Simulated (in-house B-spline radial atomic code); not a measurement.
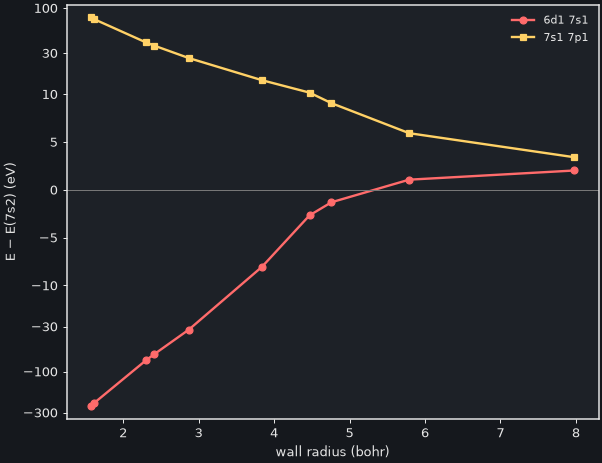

Atomic radium (Ra) in the configuration [Rn] 7s2. It is put inside a hard spherical wall of varying radius. Theory: Dirac-Coulomb LDA (Slater, VWN5), spherical fractional occupations, Fermi nucleus, hard spherical wall, basis-set limit (computed with an in-house B-spline radial code). The plot shows the energy of other fillings against the starting one at the same radius, on a scale that is linear within ±10 eV and logarithmic beyond.

Question: Does confinement change the order of these fillings?

Answer: Against 7s2: 6d1 7s1 lies 2.02 eV above it at 7.98 bohr and crosses it between 5.79 and 4.76 bohr, ending at −253.4 eV at 1.57 bohr; 7s1 7p1 lies 3.41 eV above it at 7.98 bohr and never crosses it, ending at 77.9 eV at 1.57 bohr. At the tightest wall the lowest of the fillings run is 6d1 7s1; others weren't tried.

Timing: 30 timed runs behind this took 0.69 to 1.1 s of wall time each (median 0.77 s), on one thread (processor not recorded).
